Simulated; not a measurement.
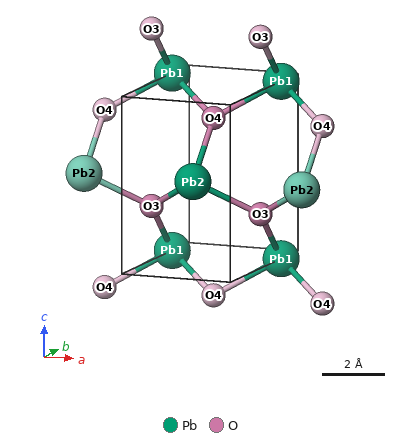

*The input geometry (ball-and-stick view of the cell of the calculation, seen slightly off an axis; neighbours outside the cell are drawn fainter; atoms are numbered from 1 in the order of the input). An atom can appear more than once, as a periodic image.*

Near neighbours in the periodic cell (some may lie outside the picture): Pb has 3 O at 2.49 to 2.52 Å; O has 3 Pb at 2.49 to 2.52 Å.

**Geometry relaxation of PbO (part 1 of 2)**

- system: PbO (Pmn2₁, 4 atoms in the cell)
- method: DFT PBE, scalar-relativistic, plane waves, PAW, no spin polarisation

The structure was made by a generator, so it may or may not be a known phase. Figures and captions count atoms from 1; the log counts them from 0 in places.

**The program's output**
```
Engine: dft, x86_64-unknown-linux-gnu
Pseudopotentials: kind: paw
Pseudopotential: Pb, paw, valence charge 14, recommended cutoff 420 eV (normal), Pb.paw
Pseudopotential: O, paw, valence charge 6, recommended cutoff 420 eV (normal), O.paw
Functional definition: PBE
  parameter kappa = 0.804
  parameter beta = 0.06672455060314922
  exchange = pbe_x(kappa = kappa, mu = beta*pi^2/3)
  correlation = pbe_c(beta = beta)
Crystal: 4 atoms, lattice volume = 130.295 Å³
Basis set: ecut = 420 eV, 2569 PW (Γ), exchange–correlation on 54×80×80 points (8 copies of the dense FFT grid, shifted against one another)
Bands: 24, of which v1, the nominal top of the filled ones, is band 20 counted from 1 (19 counted from 0)
Symmetry: 4 space group operations
Space group: Pmn21 (ITA 31), of the structure as read, at distance tolerance 5.1e-5 Å
k-points: 27 of 64 (time reversal used)
Non-local potential: Pb, projectors of the file, l = 0: 2, l = 1: 2, l = 2: 2, l = 3: 2
Non-local potential: O, projectors of the file, l = 0: 2, l = 1: 2, l = 2: 1
PAW form: soft (Blöchl's): semilocal exchange-correlation on the pseudo side does not see the compensation charge
PAW one-centre angular grid: Pb, 590 points (default); XC on 64 Gauss nodes
PAW one-centre angular grid: O, 110 points (default); XC on 64 Gauss nodes
Initial density: superposition of atomic densities (neutral atoms: chi_scale 0, normalization atom), corrected by the library's trained network
Initial wavefunctions: pseudopotential atomic-orbital guess
Functional: x = pbe(κ = 0.804, μ = 0.2195149727645171), c = pbe(β = 0.06672455060314922)
SCF iter   1: F=—  HF=-24945.271394 eV  |F-HF|=—  |Δ(HF+E_count)|=         —  Δρ=3.63e-3  dr2=2.98e-2  ethr=1.77e-3  ⟨swp⟩=6.3  Hψ=2915  notcnv=0
preconditioner: auto → Resta (q_TF=auto, 2.241 Å⁻¹)  ε∞=3.2  [insulator: Δε(μ)=1.606 eV  Ē_g=13.819 eV  σ=0.100 eV  W_gap=1.00  n_scr=22 (ndim 8)  ℏωp=20.6 eV  f_vac=0.204  D(μ)=0.00/eV (n_scr^D=0)  ε∞_Penn≈3.2]
SCF iter   2: F=—  HF=-24945.272477 eV  |F-HF|=—  |Δ(HF+E_count)|=   1.08e-3  Δρ=4.26e-3  dr2=2.04e-2  ethr=7.46e-5  ⟨swp⟩=2.0  Hψ=1168  notcnv=0
SCF iter   3: F=—  HF=-24945.269497 eV  |F-HF|=—  |Δ(HF+E_count)|=   2.98e-3  Δρ=8.26e-4  dr2=1.26e-3  ethr=5.09e-5  ⟨swp⟩=2.0  Hψ=809  notcnv=0
SCF iter   4: F=—  HF=-24945.269634 eV  |F-HF|=—  |Δ(HF+E_count)|=   1.37e-4  Δρ=1.45e-4  dr2=4.24e-5  ethr=3.14e-6  ⟨swp⟩=2.0  Hψ=864  notcnv=0
SCF iter   5: F=—  HF=-24945.269631 eV  |F-HF|=—  |Δ(HF+E_count)|=   2.39e-6  Δρ=4.78e-5  dr2=4.61e-6  ethr=1.06e-7  ⟨swp⟩=2.5  Hψ=1135  notcnv=0
SCF iter   6: F=—  HF=-24945.269634 eV  |F-HF|=—  |Δ(HF+E_count)|=   2.47e-6  Δρ=1.55e-5  dr2=4.27e-7  ethr=1.15e-8  ⟨swp⟩=2.3  Hψ=1176  notcnv=0
SCF iter   7: F=-24945.269635 eV  HF=-24945.269634 eV  |F-HF|=8.03e-8  |Δ(HF+E_count)|=   8.24e-7  Δρ=3.78e-6  dr2=2.49e-8  ethr=2.50e-10  ⟨swp⟩=6.5  Hψ=2925  notcnv=0
SCF 1 converged in 7 iterations: F = -24945.269635 eV  dr2 = 2.49e-8
  greatest PAW one-centre occupation: 0.981 electrons in one spin orbital (limit 2), on the Pb atom at site 0 (counted from 0), in its partial waves of l = 2
relax step   1: F+E_penalty+E_count = -24945.26963450 eV  Δ(F+E_penalty+E_count) = +0.000e0 eV  max|allowed force component| = 3.009e0 eV/Å  Δτ_max = 0.0000 Å  P = -9.668 GPa  Ω = 130.295 Å³  (7 SCF iters, dr2 threshold 1.00e-7 eV, accepted)
Crystal: 4 atoms, lattice volume = 123.323 Å³
Basis set: ecut = 420 eV, 2433 PW (Γ), exchange–correlation on 54×80×80 points (8 copies of the dense FFT grid, shifted against one another)
Initial density: handed on by an earlier stage of this run
Initial wavefunctions: those handed on with the density
iter 1 solved again at ethr=5.40e-4 eV; its pass at ethr=3.10e-3 eV (dr2=2.16e-1 eV) is discarded
SCF iter   1: F=—  HF=-24946.549227 eV  |F-HF|=—  |Δ(HF+E_count)|=         —  Δρ=1.41e-2  dr2=2.08e-1  ethr=5.40e-4  ⟨swp⟩=1.0  Hψ=4013  notcnv=0
preconditioner: auto → Resta (q_TF=auto, 2.261 Å⁻¹)  ε∞=3.1  [insulator: Δε(μ)=2.301 eV  Ē_g=14.516 eV  σ=0.100 eV  W_gap=1.00  n_scr=22 (ndim 8)  ℏωp=21.1 eV  f_vac=0.240  D(μ)=0.00/eV (n_scr^D=0)  ε∞_Penn≈3.1]
SCF iter   2: F=—  HF=-24946.507547 eV  |F-HF|=—  |Δ(HF+E_count)|=   4.17e-2  Δρ=7.28e-3  dr2=7.85e-2  ethr=5.20e-4  ⟨swp⟩=2.3  Hψ=1006  notcnv=0
SCF iter   3: F=—  HF=-24946.496334 eV  |F-HF|=—  |Δ(HF+E_count)|=   1.12e-2  Δρ=5.00e-3  dr2=2.95e-2  ethr=1.96e-4  ⟨swp⟩=2.1  Hψ=928  notcnv=0
SCF iter   4: F=—  HF=-24946.491234 eV  |F-HF|=—  |Δ(HF+E_count)|=   5.10e-3  Δρ=9.42e-4  dr2=1.33e-3  ethr=7.38e-5  ⟨swp⟩=2.3  Hψ=1127  notcnv=0
SCF iter   5: F=—  HF=-24946.491886 eV  |F-HF|=—  |Δ(HF+E_count)|=   6.52e-4  Δρ=2.27e-4  dr2=6.93e-5  ethr=3.32e-6  ⟨swp⟩=3.0  Hψ=1304  notcnv=0
SCF iter   6: F=—  HF=-24946.492068 eV  |F-HF|=—  |Δ(HF+E_count)|=   1.82e-4  Δρ=4.64e-5  dr2=2.68e-6  ethr=1.73e-7  ⟨swp⟩=2.0  Hψ=864  notcnv=0
SCF iter   7: F=-24946.492074 eV  HF=-24946.492074 eV  |F-HF|=2.34e-7  |Δ(HF+E_count)|=   5.78e-6  Δρ=1.22e-5  dr2=2.15e-7  ethr=1.00e-9  ⟨swp⟩=7.7  Hψ=3271  notcnv=0
SCF 2 converged in 7 iterations: F = -24946.492074 eV  dr2 = 2.15e-7
[... from here on the iterations of each SCF are left out, up to the last one ...]
relax step   2: F+E_penalty+E_count = -24946.49207447 eV  Δ(F+E_penalty+E_count) = -1.222e0 eV  max|allowed force component| = 1.222e0 eV/Å  Δτ_max = 0.1950 Å  P = -5.233 GPa  Ω = 123.323 Å³  energy of the carried Pulay correction = +8.735e-3 eV  (7 SCF iters, dr2 threshold 4.00e-7 eV, accepted)
Crystal: 4 atoms, lattice volume = 112.819 Å³
Basis set: ecut = 420 eV, 2215 PW (Γ), exchange–correlation on 54×80×80 points (8 copies of the dense FFT grid, shifted against one another)
preconditioner: auto → Resta (q_TF=auto, 2.295 Å⁻¹)  ε∞=3.1  [insulator: Δε(μ)=2.351 eV  Ē_g=15.095 eV  σ=0.100 eV  W_gap=1.00  n_scr=22 (ndim 8)  ℏωp=22.1 eV  f_vac=0.251  D(μ)=0.00/eV (n_scr^D=0)  ε∞_Penn≈3.1]
SCF 3 converged in 7 iterations: F = -24946.742353 eV  dr2 = 1.06e-7
relax step   3: F+E_penalty+E_count = -24946.74235313 eV  Δ(F+E_penalty+E_count) = -2.503e-1 eV  max|allowed force component| = 9.347e-1 eV/Å  Δτ_max = 0.1388 Å  P = +2.688 GPa  Ω = 112.819 Å³  energy of the carried Pulay correction = +2.285e-2 eV  (7 SCF iters, dr2 threshold 4.00e-7 eV, accepted)
Crystal: 4 atoms, lattice volume = 113.303 Å³
Basis set: ecut = 420 eV, 2209 PW (Γ), exchange–correlation on 54×80×80 points (8 copies of the dense FFT grid, shifted against one another)
preconditioner: auto → Resta (q_TF=auto, 2.294 Å⁻¹)  ε∞=3.2  [insulator: Δε(μ)=2.234 eV  Ē_g=14.738 eV  σ=0.100 eV  W_gap=1.00  n_scr=22 (ndim 8)  ℏωp=22.1 eV  f_vac=0.237  D(μ)=0.00/eV (n_scr^D=0)  ε∞_Penn≈3.2]
SCF 4 converged in 7 iterations: F = -24946.819647 eV  dr2 = 2.80e-8
relax step   4: F+E_penalty+E_count = -24946.81964714 eV  Δ(F+E_penalty+E_count) = -7.729e-2 eV  max|allowed force component| = 1.672e-1 eV/Å  Δτ_max = 0.0795 Å  P = -0.645 GPa  Ω = 113.303 Å³  energy of the carried Pulay correction = +2.217e-2 eV  (7 SCF iters, dr2 threshold 4.00e-7 eV, accepted)
Crystal: 4 atoms, lattice volume = 111.276 Å³
Basis set: ecut = 420 eV, 2147 PW (Γ), exchange–correlation on 54×80×80 points (8 copies of the dense FFT grid, shifted against one another)
preconditioner: auto → Resta (q_TF=auto, 2.301 Å⁻¹)  ε∞=3.3  [insulator: Δε(μ)=2.238 eV  Ē_g=14.826 eV  σ=0.100 eV  W_gap=1.00  n_scr=22 (ndim 8)  ℏωp=22.3 eV  f_vac=0.227  D(μ)=0.00/eV (n_scr^D=0)  ε∞_Penn≈3.3]
SCF 5 converged in 6 iterations: F = -24946.836079 eV  dr2 = 1.17e-7
relax step   5: F+E_penalty+E_count = -24946.83607917 eV  Δ(F+E_penalty+E_count) = -1.643e-2 eV  max|allowed force component| = 7.490e-2 eV/Å  Δτ_max = 0.0179 Å  P = -0.256 GPa  Ω = 111.276 Å³  energy of the carried Pulay correction = +2.502e-2 eV  (6 SCF iters, dr2 threshold 4.00e-7 eV, accepted)
Crystal: 4 atoms, lattice volume = 109.174 Å³
Basis set: ecut = 420 eV, 2113 PW (Γ), exchange–correlation on 54×80×80 points (8 copies of the dense FFT grid, shifted against one another)
preconditioner: auto → Resta (q_TF=auto, 2.308 Å⁻¹)  ε∞=3.3  [insulator: Δε(μ)=2.213 eV  Ē_g=14.856 eV  σ=0.100 eV  W_gap=1.00  n_scr=20 (ndim 8)  ℏωp=22.5 eV  f_vac=0.214  D(μ)=0.00/eV (n_scr^D=0)  ε∞_Penn≈3.3]
SCF 6 converged in 6 iterations: F = -24946.847679 eV  dr2 = 1.06e-7
relax step   6: F+E_penalty+E_count = -24946.84767903 eV  Δ(F+E_penalty+E_count) = -1.160e-2 eV  max|allowed force component| = 9.764e-2 eV/Å  Δτ_max = 0.0280 Å  P = +0.092 GPa  Ω = 109.174 Å³  energy of the carried Pulay correction = +2.803e-2 eV  (6 SCF iters, dr2 threshold 4.00e-7 eV, accepted)
Crystal: 4 atoms, lattice volume = 109.027 Å³
preconditioner: auto → Resta (q_TF=auto, 2.308 Å⁻¹)  ε∞=3.3  [insulator: Δε(μ)=2.237 eV  Ē_g=14.862 eV  σ=0.100 eV  W_gap=1.00  n_scr=20 (ndim 8)  ℏωp=22.5 eV  f_vac=0.215  D(μ)=0.00/eV (n_scr^D=0)  ε∞_Penn≈3.3]
SCF 7 converged in 6 iterations: F = -24946.852085 eV  dr2 = 2.30e-8
relax step   7: F+E_penalty+E_count = -24946.85208545 eV  Δ(F+E_penalty+E_count) = -4.406e-3 eV  max|allowed force component| = 8.219e-2 eV/Å  Δτ_max = 0.0239 Å  P = +0.074 GPa  Ω = 109.027 Å³  energy of the carried Pulay correction = +2.824e-2 eV  (6 SCF iters, dr2 threshold 4.00e-7 eV, accepted)
Crystal: 4 atoms, lattice volume = 109.811 Å³
Basis set: ecut = 420 eV, 2131 PW (Γ), exchange–correlation on 54×80×80 points (8 copies of the dense FFT grid, shifted against one another)
preconditioner: auto → Resta (q_TF=auto, 2.306 Å⁻¹)  ε∞=3.3  [insulator: Δε(μ)=2.254 eV  Ē_g=14.885 eV  σ=0.100 eV  W_gap=1.00  n_scr=20 (ndim 8)  ℏωp=22.4 eV  f_vac=0.227  D(μ)=0.00/eV (n_scr^D=0)  ε∞_Penn≈3.3]
SCF 8 converged in 7 iterations: F = -24946.864501 eV  dr2 = 4.01e-8
relax step   8: F+E_penalty+E_count = -24946.86450138 eV  Δ(F+E_penalty+E_count) = -1.242e-2 eV  max|allowed force component| = 5.169e-2 eV/Å  Δτ_max = 0.1094 Å  P = +0.170 GPa  Ω = 109.811 Å³  energy of the carried Pulay correction = +2.711e-2 eV  (7 SCF iters, dr2 threshold 4.00e-7 eV, accepted)
Crystal: 4 atoms, lattice volume = 110.580 Å³
Basis set: ecut = 420 eV, 2167 PW (Γ), exchange–correlation on 54×80×80 points (8 copies of the dense FFT grid, shifted against one another)
preconditioner: auto → Resta (q_TF=auto, 2.303 Å⁻¹)  ε∞=3.3  [insulator: Δε(μ)=2.228 eV  Ē_g=14.800 eV  σ=0.100 eV  W_gap=1.00  n_scr=20 (ndim 8)  ℏωp=22.3 eV  f_vac=0.230  D(μ)=0.00/eV (n_scr^D=0)  ε∞_Penn≈3.3]
SCF 9 converged in 7 iterations: F = -24946.875370 eV  dr2 = 4.64e-8
relax step   9: F+E_penalty+E_count = -24946.87536970 eV  Δ(F+E_penalty+E_count) = -1.087e-2 eV  max|allowed force component| = 2.198e-1 eV/Å  Δτ_max = 0.1148 Å  P = -0.744 GPa  Ω = 110.580 Å³  energy of the carried Pulay correction = +2.601e-2 eV  (7 SCF iters, dr2 threshold 1.67e-7 eV, accepted)
Crystal: 4 atoms, lattice volume = 111.601 Å³
Basis set: ecut = 420 eV, 2183 PW (Γ), exchange–correlation on 54×80×80 points (8 copies of the dense FFT grid, shifted against one another)
preconditioner: auto → Resta (q_TF=auto, 2.299 Å⁻¹)  ε∞=3.3  [insulator: Δε(μ)=2.204 eV  Ē_g=14.737 eV  σ=0.100 eV  W_gap=1.00  n_scr=20 (ndim 8)  ℏωp=22.2 eV  f_vac=0.240  D(μ)=0.00/eV (n_scr^D=0)  ε∞_Penn≈3.3]
SCF 10 converged in 7 iterations: F = -24946.883088 eV  dr2 = 1.28e-7
relax step  10: F+E_penalty+E_count = -24946.88308811 eV  Δ(F+E_penalty+E_count) = -7.718e-3 eV  max|allowed force component| = 4.964e-1 eV/Å  Δτ_max = 0.1950 Å  P = -1.946 GPa  Ω = 111.601 Å³  energy of the carried Pulay correction = +2.456e-2 eV  (7 SCF iters, dr2 threshold 4.00e-7 eV, accepted)
Crystal: 4 atoms, lattice volume = 106.680 Å³
Basis set: ecut = 420 eV, 2075 PW (Γ), exchange–correlation on 54×80×80 points (8 copies of the dense FFT grid, shifted against one another)
preconditioner: auto → Resta (q_TF=auto, 2.317 Å⁻¹)  ε∞=3.3  [insulator: Δε(μ)=2.163 eV  Ē_g=14.843 eV  σ=0.100 eV  W_gap=1.00  n_scr=20 (ndim 8)  ℏωp=22.7 eV  f_vac=0.232  D(μ)=0.00/eV (n_scr^D=0)  ε∞_Penn≈3.3]
SCF 11 converged in 7 iterations: F = -24946.963729 eV  dr2 = 1.07e-7
relax step  11: F+E_penalty+E_count = -24946.96372868 eV  Δ(F+E_penalty+E_count) = -8.064e-2 eV  max|allowed force component| = 1.493e-1 eV/Å  Δτ_max = 0.1187 Å  P = -0.831 GPa  Ω = 106.680 Å³  energy of the carried Pulay correction = +3.167e-2 eV  (7 SCF iters, dr2 threshold 4.00e-7 eV, accepted)
Crystal: 4 atoms, lattice volume = 100.483 Å³
Basis set: ecut = 420 eV, 1957 PW (Γ), exchange–correlation on 54×80×80 points (8 copies of the dense FFT grid, shifted against one another)
preconditioner: auto → Resta (q_TF=auto, 2.340 Å⁻¹)  ε∞=3.5  [insulator: Δε(μ)=2.059 eV  Ē_g=14.962 eV  σ=0.100 eV  W_gap=1.00  n_scr=20 (ndim 8)  ℏωp=23.4 eV  f_vac=0.215  D(μ)=0.00/eV (n_scr^D=0)  ε∞_Penn≈3.5]
SCF 12 converged in 7 iterations: F = -24947.042153 eV  dr2 = 4.69e-8
relax step  12: F+E_penalty+E_count = -24947.04215259 eV  Δ(F+E_penalty+E_count) = -7.842e-2 eV  max|allowed force component| = 3.063e-1 eV/Å  Δτ_max = 0.1151 Å  P = +0.422 GPa  Ω = 100.483 Å³  energy of the carried Pulay correction = +4.106e-2 eV  (7 SCF iters, dr2 threshold 4.00e-7 eV, accepted)
Crystal: 4 atoms, lattice volume = 92.410 Å³
Basis set: ecut = 420 eV, 1813 PW (Γ), exchange–correlation on 54×80×80 points (8 copies of the dense FFT grid, shifted against one another)
preconditioner: auto → Resta (q_TF=auto, 2.373 Å⁻¹)  ε∞=3.6  [insulator: Δε(μ)=2.028 eV  Ē_g=15.171 eV  σ=0.100 eV  W_gap=1.00  n_scr=20 (ndim 8)  ℏωp=24.4 eV  f_vac=0.170  D(μ)=0.00/eV (n_scr^D=0)  ε∞_Penn≈3.6]
SCF 13 converged in 7 iterations: F = -24947.079730 eV  dr2 = 9.76e-8
relax step  13: F+E_penalty+E_count = -24947.07972982 eV  Δ(F+E_penalty+E_count) = -3.758e-2 eV  max|allowed force component| = 5.443e-1 eV/Å  Δτ_max = 0.1188 Å  P = +3.393 GPa  Ω = 92.410 Å³  energy of the carried Pulay correction = +5.408e-2 eV  (7 SCF iters, dr2 threshold 4.00e-7 eV, accepted)
Crystal: 4 atoms, lattice volume = 96.597 Å³
Basis set: ecut = 420 eV, 1889 PW (Γ), exchange–correlation on 54×80×80 points (8 copies of the dense FFT grid, shifted against one another)
preconditioner: auto → Resta (q_TF=auto, 2.355 Å⁻¹)  ε∞=3.5  [insulator: Δε(μ)=2.025 eV  Ē_g=15.012 eV  σ=0.100 eV  W_gap=1.00  n_scr=20 (ndim 8)  ℏωp=23.9 eV  f_vac=0.190  D(μ)=0.00/eV (n_scr^D=0)  ε∞_Penn≈3.5]
SCF 14 converged in 7 iterations: F = -24947.139933 eV  dr2 = 1.92e-8
relax step  14: F+E_penalty+E_count = -24947.13993262 eV  Δ(F+E_penalty+E_count) = -6.020e-2 eV  max|allowed force component| = 5.693e-2 eV/Å  Δτ_max = 0.0585 Å  P = +0.049 GPa  Ω = 96.597 Å³  energy of the carried Pulay correction = +4.722e-2 eV  (7 SCF iters, dr2 threshold 4.00e-7 eV, accepted)
Crystal: 4 atoms, lattice volume = 96.495 Å³
Basis set: ecut = 420 eV, 1901 PW (Γ), exchange–correlation on 54×80×80 points (8 copies of the dense FFT grid, shifted against one another)
preconditioner: auto → Resta (q_TF=auto, 2.356 Å⁻¹)  ε∞=3.5  [insulator: Δε(μ)=1.934 eV  Ē_g=15.016 eV  σ=0.100 eV  W_gap=1.00  n_scr=20 (ndim 8)  ℏωp=23.9 eV  f_vac=0.183  D(μ)=0.00/eV (n_scr^D=0)  ε∞_Penn≈3.5]
SCF 15 converged in 6 iterations: F = -24947.145732 eV  dr2 = 1.28e-8
relax step  15: F+E_penalty+E_count = -24947.14573192 eV  Δ(F+E_penalty+E_count) = -5.799e-3 eV  max|allowed force component| = 3.851e-2 eV/Å  Δτ_max = 0.0274 Å  P = +0.130 GPa  Ω = 96.495 Å³  energy of the carried Pulay correction = +4.738e-2 eV  (6 SCF iters, dr2 threshold 4.00e-7 eV, accepted)
Basis set: ecut = 420 eV, 1901 PW (Γ), exchange–correlation on 54×80×60 points (8 copies of the dense FFT grid, shifted against one another)
Initial wavefunctions: pseudopotential atomic-orbital guess (no wavefunctions were taken with the density)
iter 1 solved again at ethr=2.15e-7 eV; its pass at ethr=3.10e-3 eV (dr2=8.60e-5 eV) is discarded
SCF iter   1: F=—  HF=-24947.137404 eV  |F-HF|=—  |Δ(HF+E_count)|=         —  Δρ=3.77e-4  dr2=1.97e-5  ethr=2.15e-7  ⟨swp⟩=3.6  Hψ=4930  notcnv=0
preconditioner: auto → Resta (q_TF=auto, 2.356 Å⁻¹)  ε∞=3.5  [insulator: Δε(μ)=1.927 eV  Ē_g=15.013 eV  σ=0.100 eV  W_gap=1.00  n_scr=20 (ndim 8)  ℏωp=23.9 eV  f_vac=0.183  D(μ)=0.00/eV (n_scr^D=0)  ε∞_Penn≈3.5]
SCF iter   2: F=—  HF=-24947.137402 eV  |F-HF|=—  |Δ(HF+E_count)|=   2.11e-6  Δρ=1.88e-4  dr2=8.90e-6  ethr=4.93e-8  ⟨swp⟩=2.0  Hψ=1188  notcnv=0
SCF iter   3: F=—  HF=-24947.137423 eV  |F-HF|=—  |Δ(HF+E_count)|=   2.14e-5  Δρ=9.35e-5  dr2=1.53e-6  ethr=2.23e-8  ⟨swp⟩=2.0  Hψ=818  notcnv=0
SCF iter   4: F=—  HF=-24947.137424 eV  |F-HF|=—  |Δ(HF+E_count)|=   9.83e-7  Δρ=6.64e-6  dr2=1.11e-8  ethr=3.84e-9  ⟨swp⟩=2.0  Hψ=1188  notcnv=0
SCF iter   5: F=-24947.137424 eV  HF=-24947.137424 eV  |F-HF|=7.86e-10  |Δ(HF+E_count)|=   2.72e-8  Δρ=1.16e-6  dr2=7.81e-10  ethr=6.40e-12  ⟨swp⟩=6.1  Hψ=2948  notcnv=0
SCF 16 converged in 5 iterations: F = -24947.137424 eV  dr2 = 7.81e-10
  greatest PAW one-centre occupation: 0.983 electrons in one spin orbital (limit 2), on the Pb atom at site 0 (counted from 0), in its partial waves of l = 2
relax step  16: F+E_penalty+E_count = -24947.13742403 eV  Δ(F+E_penalty+E_count) = +8.308e-3 eV  max|allowed force component| = 3.879e-2 eV/Å  Δτ_max = 0.0000 Å  P = -0.038 GPa  Ω = 96.495 Å³  stress off target by 2.34e-1 GPa  SCF on the basis re-selected at this cell (its energy is not comparable with the rows above)  (5 SCF iters)
```

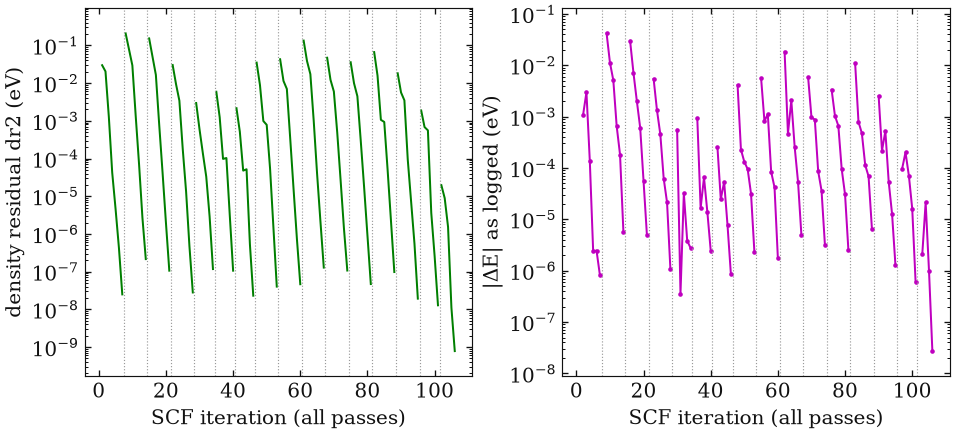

*Convergence of the self-consistent field: density residual dr2 and size of the energy change against the SCF iteration. The dotted lines part the SCF passes of the relaxation: geometry steps, rejected trials and re-solves on a re-selected basis.*

The 16 passes take 5 to 7 iterations each, 106 in all.

The PBE cell relaxation behind this (4 atoms in its input) needed 4 min on one thread of Intel Xeon at 2.5 GHz (Skylake/Cascade Lake), with a peak memory of 0.4 GiB. Launch command: `dft run input.yaml --threads 1 --pin off --max-ram 2560MiB --backend cpu --events-out ev --progress --plain --runs-dir out`. The host was shared, and the program was a development build.
